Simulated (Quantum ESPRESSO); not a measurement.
# Band structures of MoSe₂ and WSe₂

MoSe₂ and WSe₂ in single layers of one structure, both from a PBE calculation by Quantum ESPRESSO. They differ in one element alone, Mo and W, which stand in one column of the periodic table. Each panel has its zero at its own valence-band top.

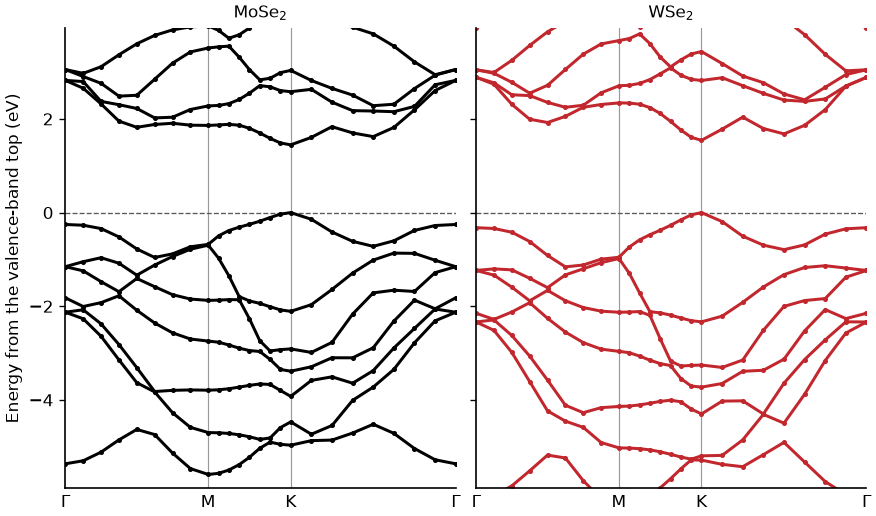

| compound | a (Å) | gap on the path (eV) | kind | valence top | conduction bottom |
| --- | --- | --- | --- | --- | --- |
| MoSe₂ | 3.32 | 1.45 | direct | K | K |
| WSe₂ | 3.32 | 1.54 | direct | K | K |

From MoSe₂ to WSe₂ the gap rises, from 1.45 to 1.54 eV. Both gaps are direct on this path. Spin–orbit coupling is left out, which matters most for the heaviest of them.

Measured cost of this study's runs, whether or not they are used above (Quantum ESPRESSO's pw.x, PBE, 3 atoms, cutoff 104 Ry), on shared hosts:

| run | formula | k-mesh | hardware | wall time |
| --- | --- | --- | --- | --- |
| SCF | MoSe2 | 12×12×1 | 4 MPI ranks of Arm Neoverse N1 | 2.3 min |
| bands at fixed density | MoSe2 | – | 4 MPI ranks of Arm Neoverse N1 | 38 s |
| SCF | WSe2 | 12×12×1 | 8 MPI ranks of Arm Neoverse V1 | 46 s |
| bands at fixed density | WSe2 | – | 8 MPI ranks of Arm Neoverse V1 | 15 s |

Each time is that of one step. Some steps read the files of earlier runs, which need not all be listed here.

[This study's Quantum ESPRESSO runs used version 7.5.]
